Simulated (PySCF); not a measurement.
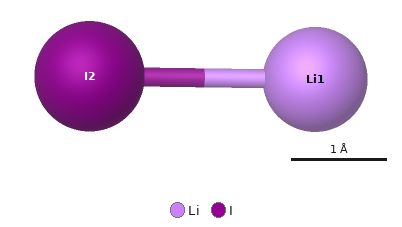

Figure 1. The structure as given in the input (ball-and-stick view, seen on its broad side; atoms are numbered from 1 in the order of the input). Sticks mark near contacts.

**LiI: geometry relaxation**

LiI (Lithium Iodide), computed with HF/3-21G, RHF (PySCF 2.14.0).

Figures and captions count atoms from 1; the log counts them from 0 in places.

## Input (input.py)
```python
from pyscf import gto, scf, symm
from pyscf.hessian import thermo
from pyscf.geomopt.geometric_solver import kernel as optimise

mol = gto.M(
    atom=[
    ('Li', (0.000000, 0.000000, -1.195962)),
    ('I', (0.000000, 0.000000, 1.195962)),
],
    verbose=3,
    basis='3-21g',
    max_memory=1860,
)

calc0 = scf.RHF(mol)
calc0.conv_tol = 1e-10
converged, mol_eq = optimise(calc0, maxsteps=80)
print('converged:', converged)
print(mol_eq.tostring())

calc0.reset(mol_eq)
mol = mol_eq
calc0.kernel()
energy = calc0.e_tot
print(f'total energy: {energy:.8f} hartree')
hess = calc0.Hessian().kernel()
modes = thermo.harmonic_analysis(mol, hess)
thermo.dump_normal_mode(mol, modes)
symm.geom.TOLERANCE = 1e-3  # for the symmetry number
th = thermo.thermo(calc0, modes['freq_au'], 298.15, 101325)
thermo.dump_thermo(mol, th)
```

Machine: 1 thread of Arm Neoverse V1, 24 GiB of memory available, shared host.

Command:
```bash
OMP_NUM_THREADS=1 python input.py
```

## What the program printed
```
#|     Arguments passed to driver run_optimizer():      |#
customengine              <pyscf.geomopt.geometric_solver.PySCFEngine object>
maxiter                   80
----------------------------------------------------------
Custom engine selected.
Bonds will be generated from interatomic distances less than 1.20 times sum of covalent radii
6 internal coordinates being used (instead of 6 Cartesians)
Internal coordinate system (atoms numbered from 1):
Distance 1-2
Translation-X 1-2
Translation-Y 1-2
Translation-Z 1-2
Rotation-A 1-2
Rotation-B 1-2
Rotation-C 1-2
<class 'geometric.internal.Distance'> : 1
<class 'geometric.internal.TranslationX'> : 1
<class 'geometric.internal.TranslationY'> : 1
<class 'geometric.internal.TranslationZ'> : 1
<class 'geometric.internal.RotationA'> : 1
<class 'geometric.internal.RotationB'> : 1
<class 'geometric.internal.RotationC'> : 1
> ===== Optimization Info: ====
> Job type: Energy minimization
> Maximum number of optimization cycles: 80
> Initial / maximum trust radius (Angstrom): 0.100 / 0.300
> Convergence Criteria:
> Will converge when all 5 criteria are reached:
>  |Delta-E| < 1.00e-06
>  RMS-Grad  < 3.00e-04
>  Max-Grad  < 4.50e-04
>  RMS-Disp  < 1.20e-03
>  Max-Disp  < 1.80e-03
> === End Optimization Info ===

Geometry optimization cycle 1
Cartesian coordinates (Angstrom)
 Atom        New coordinates             dX        dY        dZ
  Li   0.000000   0.000000  -1.195962    0.000000  0.000000  0.000000
   I   0.000000   0.000000   1.195962    0.000000  0.000000  0.000000

WARN: Mole.unit (angstrom) is changed to Bohr

converged SCF energy = -6894.78823134581
--------------- RHF_Scanner gradients ---------------
         x                y                z
0 Li     0.0000000000    -0.0000000000     0.0126109712
1 I    -0.0000000000     0.0000000000    -0.0126109712
----------------------------------------------
cycle 1: E = -6894.78823135  dE = -6894.79  norm(grad) = 0.0178346
Step    0 : Gradient = 1.261e-02/1.261e-02 (rms/max) Energy = -6894.7882313458
Hessian Eigenvalues: 5.00000e-02 5.00000e-02 5.00000e-02 ... 5.00000e-02 5.00000e-02 6.43456e-02

Geometry optimization cycle 2
Cartesian coordinates (Angstrom)
 Atom        New coordinates             dX        dY        dZ
  Li  -0.000000   0.000000  -1.247818   -0.000000  0.000000 -0.051856
   I   0.000000  -0.000000   1.247818    0.000000 -0.000000  0.051856
converged SCF energy = -6894.78931991509
--------------- RHF_Scanner gradients ---------------
         x                y                z
0 Li    -0.0000000000    -0.0000000000    -0.0007892286
1 I     0.0000000000     0.0000000000     0.0007892286
----------------------------------------------
cycle 2: E = -6894.78931992  dE = -0.00108857  norm(grad) = 0.00111614
Step    1 : Displace = 5.186e-02/5.186e-02 (rms/max) Trust = 1.000e-01 (=) Grad = 7.892e-04/7.892e-04 (rms/max) E (change) = -6894.7893199151 (-1.089e-03) Quality = 0.881
Hessian Eigenvalues: 5.00000e-02 5.00000e-02 5.00000e-02 ... 5.00000e-02 5.00000e-02 6.83725e-02

Geometry optimization cycle 3
Cartesian coordinates (Angstrom)
 Atom        New coordinates             dX        dY        dZ
  Li   0.000000   0.000000  -1.244764    0.000000  0.000000  0.003054
   I  -0.000000  -0.000000   1.244764   -0.000000 -0.000000 -0.003054
converged SCF energy = -6894.78932513878
--------------- RHF_Scanner gradients ---------------
         x                y                z
0 Li    -0.0000000000    -0.0000000000    -0.0001136926
1 I     0.0000000000     0.0000000000     0.0001136926
----------------------------------------------
cycle 3: E = -6894.78932514  dE = -5.22368e-06  norm(grad) = 0.000160786
Step    2 : Displace = 3.054e-03/3.054e-03 (rms/max) Trust = 1.414e-01 (+) Grad = 1.137e-04/1.137e-04 (rms/max) E (change) = -6894.7893251388 (-5.224e-06) Quality = 1.147
Hessian Eigenvalues: 5.00000e-02 5.00000e-02 5.00000e-02 ... 5.00000e-02 5.00000e-02 5.85231e-02

Geometry optimization cycle 4
Cartesian coordinates (Angstrom)
 Atom        New coordinates             dX        dY        dZ
  Li   0.000000   0.000000  -1.244250    0.000000  0.000000  0.000514
   I  -0.000000  -0.000000   1.244250   -0.000000 -0.000000 -0.000514
converged SCF energy = -6894.78932524804
--------------- RHF_Scanner gradients ---------------
         x                y                z
0 Li    -0.0000000000     0.0000000000     0.0000013434
1 I     0.0000000000    -0.0000000000    -0.0000013434
----------------------------------------------
cycle 4: E = -6894.78932525  dE = -1.09265e-07  norm(grad) = 1.89992e-06
```

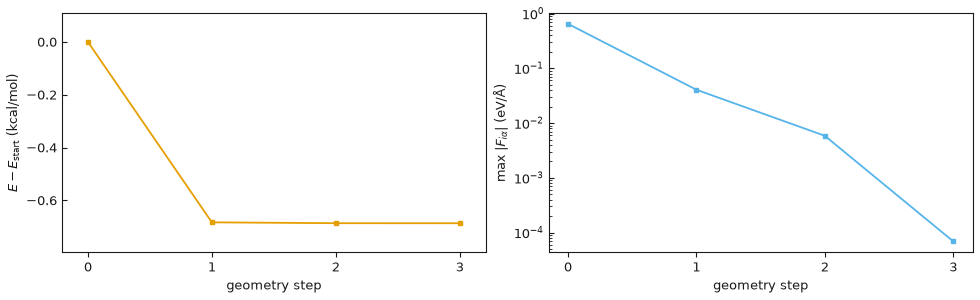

Figure 2. Progress of the relaxation, step by step (steps are counted from 0).

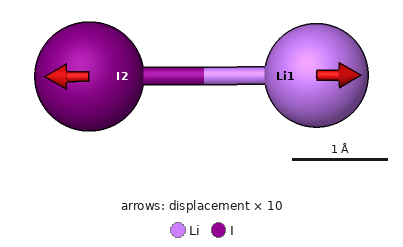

Figure 3. The starting structure with the displacements as red arrows, magnified 10 times (ball-and-stick view, seen at a tilt). The two geometries are laid on each other by the best rigid fit. After 3 geometry steps the energy has fallen by 0.69 kcal/mol. The largest force component goes from 0.65 to under 0.0001 eV/Å. The largest moves after the best rigid fit, 0.048 Å, are those of Li1 and I2. Largest moves by element: Li 0.048 Å, I 0.048 Å. Distances before and after: Li1–I2 2.392 → 2.489 Å. (Atoms are counted from 1 in the order of the input.)

```
Step    3 : Displace = 5.140e-04/5.140e-04 (rms/max) Trust = 2.000e-01 (+) Grad = 1.343e-06/1.343e-06 (rms/max) E (change) = -6894.7893252480 (-1.093e-07) Quality = 0.989
Hessian Eigenvalues: 5.00000e-02 5.00000e-02 5.00000e-02 ... 5.00000e-02 5.00000e-02 5.85231e-02
Converged! =D

converged: True
Li          0.00000000        0.00000000       -1.24425003
I          -0.00000000       -0.00000000        1.24425003
converged SCF energy = -6894.78932524804
total energy: -6894.78932525 hartree
Mode                                 0
Irrep
Freq [cm^-1]                      487.8926
Reduced mass [au]                   7.2977
Force const [Dyne/A]                1.0235
Char temp [K]                     701.9688
Normal mode                   x     y     z
       0  Li                -0.00 -0.00  0.37
       1   I                 0.00  0.00 -0.02
temperature 298.1500 [K]
pressure 101325.00 [Pa]
Rotational constants [GHz] inf 12.40241 12.40241
Symmetry number 1
Zero-point energy (ZPE) 0.00111 [Eh]   2918.246 [J/mol]
                           tot       elec      trans        rot        vib
Entropy [J/mol/K]       232.699      0.000    169.816     60.001      2.883
Cv [J/mol/K]             26.129      0.000     12.472      8.314      5.343
Cp [J/mol/K]             34.443      0.000     20.786      8.314      5.343
Internal energy [J/mol]                      3718.434   2478.956   3530.553
Internal energy [Eh]   -6894.78562  -6894.78933
Enthalpy [J/mol]                             6197.391   2478.956   3530.553
Enthalpy [Eh]          -6894.78468
Gibbs free energy [J/mol]                  -44433.153 -15410.228   2670.935
Gibbs free energy [Eh] -6894.81110
```

## Trajectory as extended XYZ (Å, eV, eV/Å), 4 frames, from step=0 to step=3
```
2
Properties=species:S:1:pos:R:3:forces:R:3 step=0 energy=-187616.74565
Li    0.0000    0.0000   -1.1960    0.0000   0.0000  -0.6485
I     0.0000    0.0000    1.1960    0.0000   0.0000   0.6485
2
Properties=species:S:1:pos:R:3:forces:R:3 step=1 energy=-187616.77527
Li    0.0000    0.0000   -1.2478    0.0000   0.0000   0.0406
I     0.0000    0.0000    1.2478    0.0000   0.0000  -0.0406
2
Properties=species:S:1:pos:R:3:forces:R:3 step=2 energy=-187616.77541
Li    0.0000    0.0000   -1.2448    0.0000   0.0000   0.0058
I     0.0000    0.0000    1.2448    0.0000   0.0000  -0.0058
2
Properties=species:S:1:pos:R:3:forces:R:3 step=3 energy=-187616.77541
Li    0.0000    0.0000   -1.2443    0.0000   0.0000  -0.0001
I     0.0000    0.0000    1.2443    0.0000   0.0000   0.0001
```

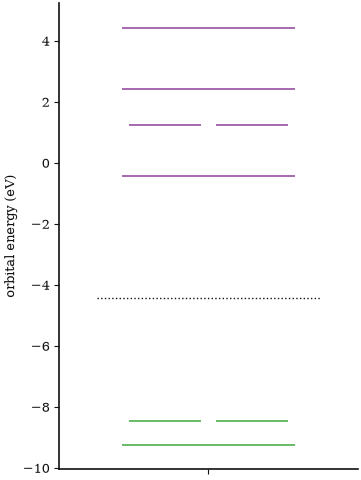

Figure 4. Orbital energies near the frontier; the dotted line parts filled from empty levels, and levels within 0.02 eV of each other stand side by side. Highest filled −8.46 eV, lowest empty −0.41 eV, 8.05 eV apart.

## Key numbers

```csv
quantity,value
outcome,converged
total energy,−6894.789325 hartree
basis functions,40
HOMO,−8.46 eV
LUMO,−0.41 eV
zero-point energy,0.001112 hartree
dipole moment,8.15 D
"wavenumbers, lowest and highest",488 cm⁻¹
wall time,10 s
peak memory,0.13 GiB
```

## Remarks

The record of the run, not the program, notes: no relativistic term for heavy atoms.
